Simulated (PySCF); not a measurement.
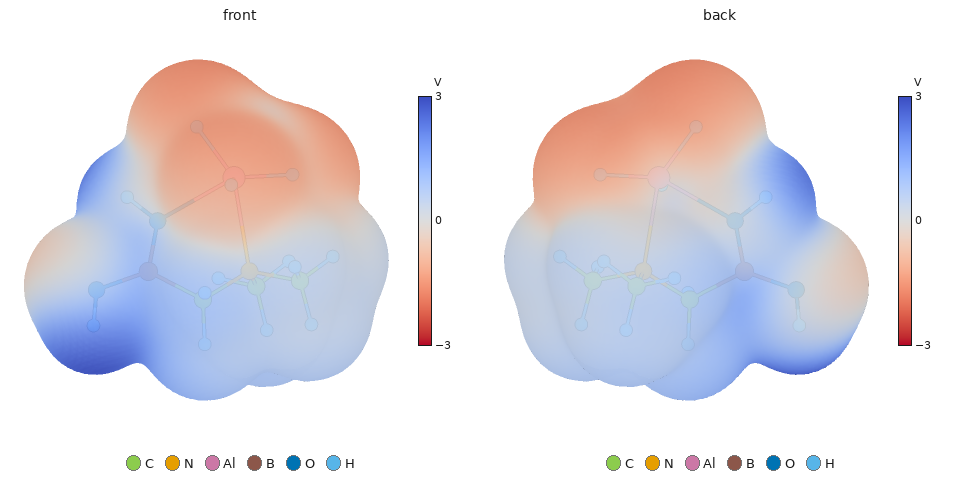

C$_{3}$H$_{13}$AlBNO$_{2}$. The molecular electrostatic potential painted on the density surface at 0.001 e/bohr³, seen from the front and from behind; red is negative and blue positive.

Geometry: PBE0-D3(BJ)/def2-SVP.

Computed with PySCF, PBE0/pcSseg-1, SCF density, gas phase, non-relativistic.

```json
{"atom": "C", "x (Å)": "-1.3226", "y (Å)": "1.0307", "z (Å)": "1.2458"}
{"atom": "N", "x (Å)": "-0.5116", "y (Å)": "0.4217", "z (Å)": "0.1997"}
{"atom": "C", "x (Å)": "-1.0910", "y (Å)": "0.6920", "z (Å)": "-1.1109"}
{"atom": "Al", "x (Å)": "-0.5949", "y (Å)": "-1.8661", "z (Å)": "0.6025"}
{"atom": "C", "x (Å)": "0.8851", "y (Å)": "0.8524", "z (Å)": "0.2650"}
{"atom": "B", "x (Å)": "1.7843", "y (Å)": "-0.1953", "z (Å)": "-0.4974"}
{"atom": "O", "x (Å)": "1.1246", "y (Å)": "-1.3772", "z (Å)": "-0.7092"}
{"atom": "O", "x (Å)": "3.0693", "y (Å)": "-0.0753", "z (Å)": "-0.8921"}
{"atom": "H", "x (Å)": "-1.3593", "y (Å)": "2.1315", "z (Å)": "1.1407"}
{"atom": "H", "x (Å)": "-0.9060", "y (Å)": "0.7692", "z (Å)": "2.2284"}
{"atom": "H", "x (Å)": "-2.3424", "y (Å)": "0.6250", "z (Å)": "1.1913"}
{"atom": "H", "x (Å)": "-0.4912", "y (Å)": "0.2126", "z (Å)": "-1.8978"}
{"atom": "H", "x (Å)": "-2.1045", "y (Å)": "0.2692", "z (Å)": "-1.1502"}
{"atom": "H", "x (Å)": "-1.1418", "y (Å)": "1.7786", "z (Å)": "-1.3172"}
{"atom": "H", "x (Å)": "-0.2166", "y (Å)": "-3.3451", "z (Å)": "0.0317"}
{"atom": "H", "x (Å)": "0.0815", "y (Å)": "-1.5628", "z (Å)": "2.0402"}
{"atom": "H", "x (Å)": "-2.1851", "y (Å)": "-1.6396", "z (Å)": "0.3863"}
{"atom": "H", "x (Å)": "1.0157", "y (Å)": "1.9046", "z (Å)": "-0.0600"}
{"atom": "H", "x (Å)": "1.2045", "y (Å)": "0.8083", "z (Å)": "1.3220"}
{"atom": "H", "x (Å)": "1.6163", "y (Å)": "-2.1454", "z (Å)": "-1.0270"}
{"atom": "H", "x (Å)": "3.4620", "y (Å)": "0.7823", "z (Å)": "-0.7042"}
```

> Where is the surface potential most negative and most positive?

The most negative region (about −1.6 V) lies over H15, the most positive (about +2.8 V) over H21.

> How polar is the molecule by this calculation?

Its dipole moment is 7.41 D.

Time and hardware: the PBE0/pcSseg-1 NMR shielding run behind this (21 atoms in its input) needed 62 s (wall time) on one thread of Arm Neoverse V1, with a peak memory of 0.97 GiB. The host was shared with other jobs, which can slow a run.
